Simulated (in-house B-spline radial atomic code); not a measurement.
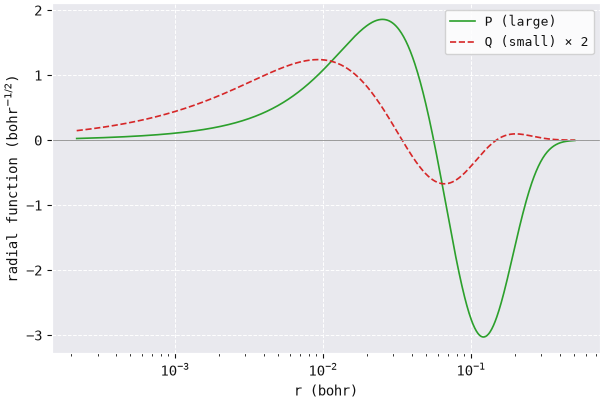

The uranium ion U⁷⁵⁺; electrons: [Ne] 3s2 3p5 (open shells shared over both j by 2j + 1). All numbers are computed, not measured: Dirac-Coulomb PBEsol, spherical fractional occupations, Fermi nucleus, basis-set limit (an in-house B-spline radial code).

The plot shows the large and small radial components of the 3p1/2 spinor.

What does the plot show?

The spinor has κ = 1: the large component has l = 1 and 1 radial node (r = 0.0561 bohr), the small one has l = 0. The small component carries 1.2 % of the norm; ⟨r⟩ = 0.129 bohr and the eigenvalue is −10.86 keV.

Time and hardware: the calculation behind this took 0.38 s (wall time) on one thread (processor not recorded).
